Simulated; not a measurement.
# Ta2AlN3: what a guessed cell relaxes into

The task: take a trial cell of Ta2AlN3 to zero force and stress.

Computed with an electronic-structure code (DFT PBE, scalar-relativistic, plane waves, PAW, unless a step's input says otherwise).

## Step 1: The starting structure

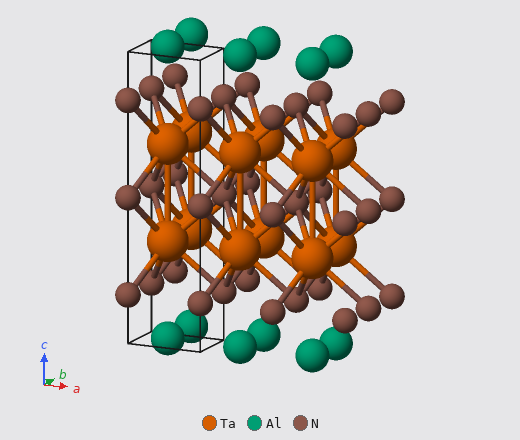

Start, viewed slightly off an axis; tantalum orange, aluminium teal, nitrogen brown. 3×2×1 cells are drawn. Atoms on the faces are drawn again on the opposite ones.

As a file:

```xyz
6
Lattice="3.1540 0.0000 0.0000 -1.5770 2.7315 0.0000 0.0000 0.0000 9.2849" Properties=species:S:1:pos:R:3 pbc="T T T"
Ta    0.0000    1.8210    3.0950
Ta    0.0000    1.8210    6.1900
Al    0.0000    1.8210    0.0000
N     0.0000    0.0000    7.7374
N     0.0000    0.0000    1.5475
N     0.0000    0.0000    4.6425
```

The start is an ordering of an alloy on its end members' structure types: elements ordered on the sites of the TaN type, Ta/Al on Ta (P-6m2, No. 187).

## Step 2: The guess as it stands, on a coarse mesh

Contents of input.yaml:

```yaml
crystal:
  lattice:
    - [3.15401971, 0.0, 0.0]
    - [-1.57700986, 2.7314612, 0.0]
    - [0.0, 0.0, 9.28492716]
  atoms:
    - { symbol: Ta, position: [0.33333333, 0.66666667, 0.33333333] }
    - { symbol: Ta, position: [0.33333333, 0.66666667, 0.66666667] }
    - { symbol: Al, position: [0.33333333, 0.66666667, 0.0] }
    - { symbol: "N", position: [0.0, 0.0, 0.83333333] }
    - { symbol: "N", position: [0.0, 0.0, 0.16666667] }
    - { symbol: "N", position: [0.0, 0.0, 0.5] }
basis:
  ecutwfc: 420
kpoints:
  mp_grid: { grid: [6, 6, 2] }
hamiltonian:
  xc: pbe
scf:
  occupations: { method: gaussian, width: 0.1 }
  lower_state_search: "off"
output:
  forces: true
  stress: true
  eigenvalues: true
```

Command:

```bash
> dft run input.yaml --threads 1 --pin off --max-ram 2560MiB --backend cpu --events-out ev --progress --plain --runs-dir out
```

The log of the run (excerpt; [...] marks lines left out):

```text
[...]
SCF converged after 7 iterations
Free energy (F): -21556.519503 eV
[...]
E sigma→0 (E₀):  -21556.516423 eV
Entropy (-TS):   -0.006160 eV (-1.027 meV/atom)
Fermi energy:    12.652262 eV
[...]
--- Forces (eV/Å), atoms counted from 1 ---
  atom   1  Ta    -0.00000000     0.00000000    -0.55111882
  atom   2  Ta    -0.00000000     0.00000000     0.55111882
  atom   3  Al    -0.00000000     0.00000000     0.00000000
  atom   4  N     -0.00000000     0.00000000    -0.23297088
  atom   5  N     -0.00000000     0.00000000     0.23297088
  atom   6  N     -0.00000000     0.00000000     0.00000000
[...]
--- Stress (GPa, compression-positive) ---
      -36.000068       0.000000       0.000000
        0.000000     -36.000068       0.000000
        0.000000       0.000000     -53.040988
  P = ⅓ Tr σ = -41.6804 GPa (-416.804 kbar)
--- Band table (eV; the first three rows and the last of 14) ---
  k-point 0: bands = ["-56.0250", "-56.0158", "-22.6813", "-22.4711", "-22.1672", "-22.1672", "-22.1494", "-22.1494", "-3.0191", "-1.9354", "-1.9076", "5.5164", "5.8885", "9.5701", "9.5701", "10.3112", "10.3740", "10.5738", "10.5738", "10.6240", "10.6240", "13.2701", "13.7040", "13.7040", [...]
[...]
```

Wall time 1.3 s (1 thread of Intel Xeon 6975P-C (Granite Rapids), shared host); peak memory 0.35 GiB.

Read-out: pressure -41.7 GPa, largest force 0.55 eV/Å, gap on this mesh none (metal). A cheap, loose relaxation comes first.

## Step 3: Spin check on a coarse mesh

input.yaml, as its differences from that of step 2:

```diff
@@ -6,4 +6,4 @@
   atoms:
-    - { symbol: Ta, position: [0.33333333, 0.66666667, 0.33333333] }
-    - { symbol: Ta, position: [0.33333333, 0.66666667, 0.66666667] }
+    - { symbol: Ta, position: [0.33333333, 0.66666667, 0.33333333], spin: 1.0 }
+    - { symbol: Ta, position: [0.33333333, 0.66666667, 0.66666667], spin: 1.0 }
     - { symbol: Al, position: [0.33333333, 0.66666667, 0.0] }
@@ -25 +25,4 @@
   eigenvalues: true
+  populations: true
+magnetization:
+  spin_polarized: true
```

Command:

```bash
> dft run input.yaml --threads 1 --pin off --max-ram 2560MiB --backend cpu --events-out ev --progress --plain --runs-dir out
```

The log of the run (excerpt; [...] marks lines left out):

```text
[...]
SCF converged after 15 iterations
Magnetization: 0.0000 μB (22.0000 up, 22.0000 down)
Absolute magnetization: 0.0000 μB (∫|ρ↑−ρ↓|, with the PAW one-centre terms)
Spin contamination: 0.0000 ħ² per cell (⟨S²⟩ above its minimum at these occupations)
[...]
        0.000000       0.000000     -53.040995
  P = ⅓ Tr σ = -41.6804 GPa (-416.804 kbar)
--- Band table (eV; the first three rows and the last of 28) ---
[...]
--- Löwdin populations: 6 sites ---
  site symbol       q [e]    m [muB]
     0     Ta     12.1006     0.0000
     1     Ta     12.1006     0.0000
     2     Al      2.2301    -0.0000
     3      N      5.7690    -0.0000
     4      N      5.7690    -0.0000
     5      N      5.7470     0.0000
  spilling = 0.006447 (of n_electrons = 44.000000)
```

Wall time 4.8 s (1 thread of Intel Xeon 6975P-C (Granite Rapids), shared host); peak memory 0.38 GiB.

Per atom:

| atom | Löwdin electrons |
| --- | --- |
| Ta1 | 12.10 |
| Ta2 | 12.10 |
| Al3 | 2.23 |
| N4 | 5.77 |
| N5 | 5.77 |
| N6 | 5.75 |

The Löwdin counts miss 0.28 of the 44 electrons, which the atomic orbitals do not span, so they are no charges.

The same cell is solved with trial moments on Ta. The largest site moment that stays is 0.00 μB and the cell's total 0.00 μB. The workflow keeps spin only above 0.25 μB on a site, so the next run goes without spin.

(Continued in part 2 of 3.)
